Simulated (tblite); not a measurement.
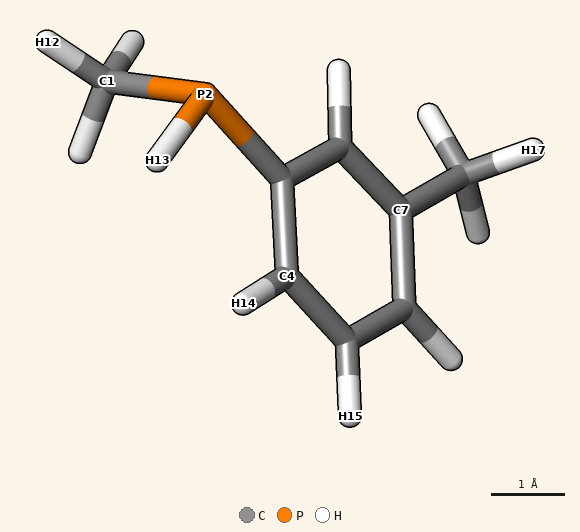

C8H11P, before the relaxation. The picture is a stick view, seen from a free direction.

Level of theory: GFN2-xTB geometry optimisation, gas phase in tblite.

```xyz
20

C     2.9914    1.0425    0.3786
P     2.3852    0.0160   -1.0286
C     0.7347   -0.4091   -0.4148
C     0.4429   -1.6718    0.0796
C    -0.8402   -1.9950    0.5485
C    -1.8577   -1.0377    0.4907
C    -1.5901    0.2479   -0.0048
C    -2.6815    1.2686   -0.0876
C    -0.2979    0.5435   -0.4665
H     2.4448    1.9984    0.4184
H     2.8434    0.5338    1.3361
H     4.0453    1.2553    0.2610
H     3.0648   -1.1783   -0.6622
H     1.2194   -2.4450    0.1290
H    -1.0523   -2.9787    0.9290
H    -2.8518   -1.2983    0.8537
H    -3.1827    1.1971   -1.0614
H    -3.4330    1.1037    0.6967
H    -2.2907    2.2799    0.0377
H    -0.0993    1.5379   -0.8698
```

> Where does the relaxation end?

The atom that moves furthest after the best rigid fit is H11 (0.089 Å). Largest moves by element: H 0.089 Å, C 0.052 Å, P 0.047 Å. Near-neighbour distances that change, for instance: P2–H13 1.422 → 1.401 Å, C4–C5 1.404 → 1.383 Å, P2–C3 1.812 → 1.831 Å, C3–C9 1.406 → 1.390 Å. Bond angles that change, for instance: C3–P2–H13 98.7° → 95.2°, C5–C4–H14 118.0° → 120.1°. Over 43 geometry steps the energy falls by 0.086 eV.

Step by step:

```tsv
step	E − E(0), eV
0	0.0000
1	-0.0473
2	-0.0614
3	-0.0703
4	-0.0743
5	-0.0777
6	-0.0797
7	-0.0813
8	-0.0824
9	-0.0831
10	-0.0835
12	-0.0840
13	-0.0842
15	-0.0843
17	-0.0844
19	-0.0846
20	-0.0847
22	-0.0848
24	-0.0851
26	-0.0851
27	-0.0852
29	-0.0852
31	-0.0853
33	-0.0854
34	-0.0854
36	-0.0855
38	-0.0856
40	-0.0857
41	-0.0857
43	-0.0858
```

The structure at the end:

```xyz
20

C     2.9422    1.0416    0.3965
P     2.3707    0.0447   -1.0625
C     0.7229   -0.4241   -0.4166
C     0.4469   -1.6900    0.0838
C    -0.8240   -1.9855    0.5428
C    -1.8222   -1.0287    0.5016
C    -1.5674    0.2404   -0.0051
C    -2.6556    1.2683   -0.0816
C    -0.2909    0.5259   -0.4656
H     2.4126    1.9931    0.4041
H     2.7558    0.5173    1.3318
H     4.0070    1.2382    0.2883
H     3.0033   -1.1410   -0.6664
H     1.2237   -2.4417    0.1141
H    -1.0374   -2.9677    0.9397
H    -2.8122   -1.2686    0.8628
H    -3.1555    1.2052   -1.0488
H    -3.4004    1.1045    0.6939
H    -2.2511    2.2728    0.0214
H    -0.0736    1.5061   -0.8708
```

After the run, drawn alike:

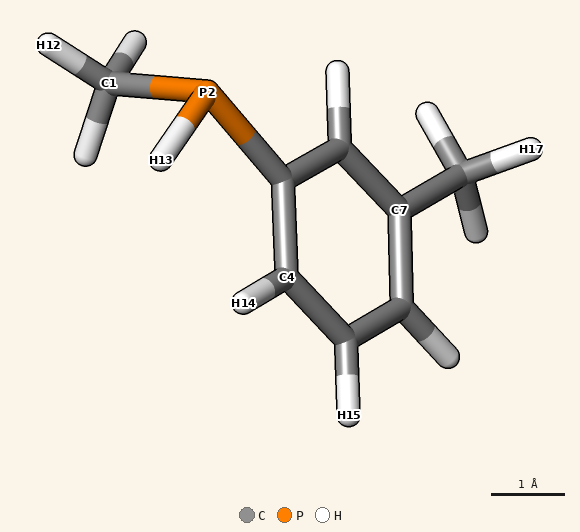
